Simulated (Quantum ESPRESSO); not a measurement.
# The band structure of AlN

A single layer of AlN with a hexagonal cell, flat, with a = 3.127 Å in the plane. The plot shows bands computed with PBE in Quantum ESPRESSO (a plane-wave cutoff of 980 eV). Dots are the computed points. Zero is the top of the valence band.

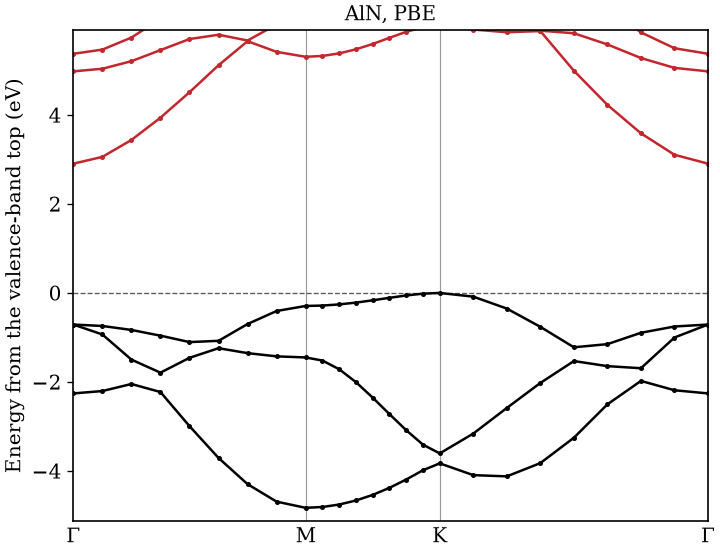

Along this path the valence-band top lies at K and the conduction-band bottom at Γ. That makes an indirect gap of 2.91 eV. Vertical transitions start at 3.62 eV, at Γ. The uppermost set of filled bands, three in number, spans 4.8 eV on these lines. Gaps from PBE tend to fall short of measured ones, often by a third or more.

```
point  highest filled (eV)  lowest empty (eV)  difference (eV)
    Γ                −0.71               2.91             3.62
    M                −0.29               5.31             5.60
    K                 0.00               6.01             6.01
```

Some of these levels lie outside the frame of the plot.

Measured cost of this study's runs, whether or not they are used above (Quantum ESPRESSO's pw.x, PBE, AlN, 2 atoms, cutoff 72 Ry), all on 8 MPI ranks of Intel Xeon 6975P-C (Granite Rapids), shared host:

| run | k-mesh | wall time |
| --- | --- | --- |
| SCF | 12×12×1 | 7.1 s |
| bands at fixed density | – | 4.1 s |

Each time is that of one step. Some steps read the files of earlier runs, which need not all be listed here.

[This study's Quantum ESPRESSO runs used version 7.5.]
